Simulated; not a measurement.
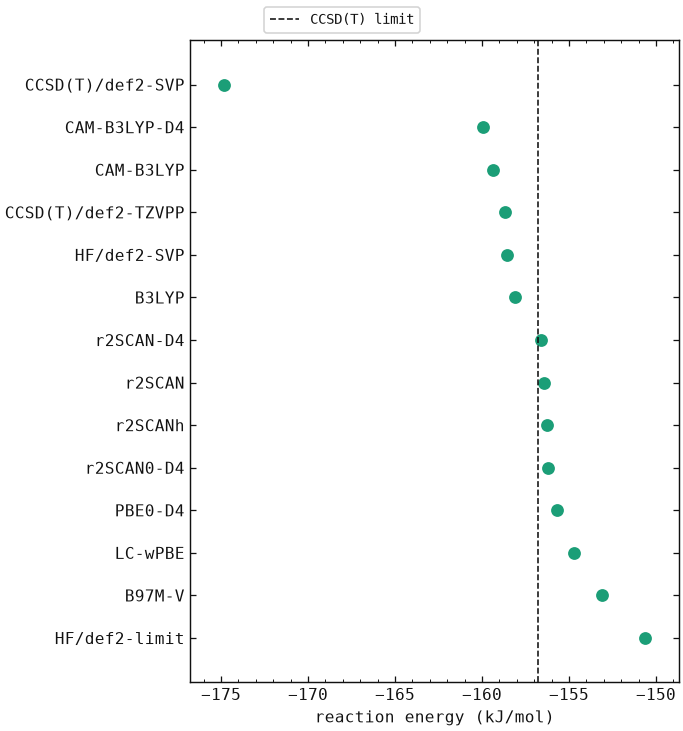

Electronic reaction energy of C₂H₇BO (BCOC) + C₂H₇N (CCN) → C₂H₈BN (BNCC) + C₂H₆O (COC) (SMILES in brackets) at several levels (functionals in def2-TZVPP unless a basis is named), isolated molecules at PBE0-D4 triple-zeta geometries, minima by their frequencies, no zero-point or thermal terms. The line is frozen-core CCSD(T) at the basis limit (MP2 extrapolated from triple and quadruple zeta, plus CCSD(T) less MP2 in a smaller set). No dispersion term is added to CAM-B3LYP, B3LYP, r2SCAN, r2SCANh and LC-wPBE. The distance of CCSD(T)/def2-SVP, CCSD(T)/def2-TZVPP and HF/def2-SVP to the limit includes basis error.

**Which level comes closest to the line (CCSD(T) limit), and which misses most?**

Closest r2SCAN-D4 (−156.6 kJ/mol), against −156.8 kJ/mol; farthest CCSD(T)/def2-SVP (−174.8 kJ/mol).

**Give the values.**

```csv
level,kJ/mol,less CCSD(T) limit
CCSD(T)/def2-SVP,−174.8,−18.1
CAM-B3LYP-D4,−159.9,−3.2
CAM-B3LYP,−159.3,−2.6
CCSD(T)/def2-TZVPP,−158.7,−1.9
HF/def2-SVP,−158.6,−1.8
B3LYP,−158.1,−1.3
r2SCAN-D4,−156.6,0.1
r2SCAN,−156.4,0.3
r2SCANh,−156.3,0.5
r2SCAN0-D4,−156.2,0.6
PBE0-D4,−155.7,1.1
LC-wPBE,−154.7,2.1
B97M-V,−153.1,3.6
HF/def2-limit,−150.6,6.2
CCSD(T) limit,−156.8,0.0
```

Known limits of this run: one conformer of each flexible molecule.
